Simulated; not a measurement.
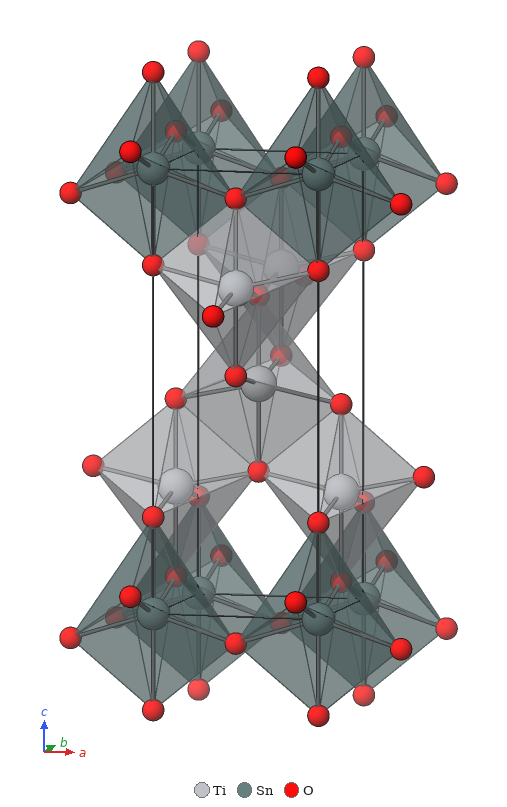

The crystal in a polyhedral representation, seen slightly off an axis. Thin lines show the conventional unit cell, with boundary atoms drawn in all their periodic places. A few atoms beyond the faces are included.

Ti$_{3}$SnO$_{8}$, space group P-4m2 (No. 115), a = 3.839 Å, b = 3.839 Å, c = 10.044 Å, α = 90.00°, β = 90.00°, γ = 90.00°. The cell started as a structure type filled with these elements by a generator (whether the compound takes this form wasn't checked). Earlier steps of the study, as a rule a relaxation of our own, may have changed the cell and positions, so they can lie some per cent off the listed ones. The program was used for an electronic-structure calculation on it.

This one geometry was computed with an electronic-structure code (DFT, plane waves, PAW) at three levels of theory: PBEsol, r2SCAN and PBE.

Question: Which level gives the highest pressure at this volume, and what does that say about its equilibrium volume?

Answer: Highest: PBE (0.0 GPa), which points to the largest equilibrium volume. Lowest, with the smallest volume: PBEsol (-5.6 GPa) and r2SCAN (-5.2 GPa). Levels within 0.5 GPa of each other can't be told apart.

Question: How does the band gap change with the level of theory?

Answer: PBEsol: a gap of 2.10 eV, indirect; PBE: a gap of 2.13 eV, indirect; r2SCAN: a gap of 2.50 eV, indirect.

Question: Collect the results in a table.

Answer:
| level | cutoff (eV) | k-mesh of the run's cell | gap (eV) | pressure (GPa) |
| --- | --- | --- | --- | --- |
| PBEsol | 420 | 8×8×4 | 2.10 | -5.6 |
| r2SCAN | 500 | 8×8×4 | 2.50 | -5.2 |
| PBE | 420 | 8×8×4 | 2.13 | 0.0 |

Gaps are taken on the k-mesh, the band path or extra points of each run.

Wall-clock times with 12 atoms in the input: PBEsol single point, 21 s; PBE single point, 26 s; r2SCAN single point, 35 s. They ran on 4 threads of AMD EPYC 9R45 (Zen 5). Launch command: `dft run input.yaml --threads 4 --pin off --max-ram 8192MiB --backend cpu --events-out ev --progress --plain --runs-dir out`. Each time covers all that its run computed. The hosts were shared, and the program was a development build.
